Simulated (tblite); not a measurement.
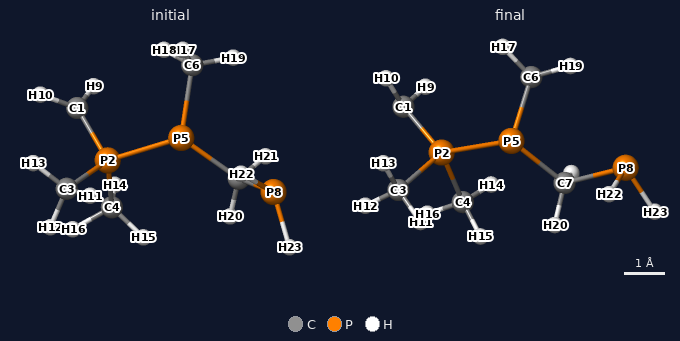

The structure of C5H15P3 before (left) and after (right) a relaxation, at one scale.

A ball-and-stick model, seen at a tilt.

Computed with tblite, GFN2-xTB geometry optimisation, gas phase. 

### What changed between the two?

H23 moves most after the best rigid fit: 1.43 Å. By element the largest moves are H 1.43 Å, P 0.76 Å, C 0.48 Å. Some distances before and after: P2–P5 2.121 → 2.307 Å, C1–P2 1.612 → 1.710 Å, P8–H22 1.455 → 1.392 Å, P5–C7 1.815 → 1.865 Å. Bond angles that change, for instance: C1–P2–P5 109.3° → 130.3°, H22–P8–H23 112.8° → 92.2°, P2–P5–C6 112.2° → 93.4°. Groups turn about P2–C3 by about 50°, P2–C4 by about 30°. The energy falls by 268.1 kJ/mol in 145 geometry steps.

Cost: the GFN2-xTB geometry optimisation behind this (23 atoms in its input) took 1.3 s of wall time on one thread of Arm Neoverse V2, with a peak memory of 0.18 GiB. The host was shared with other jobs.
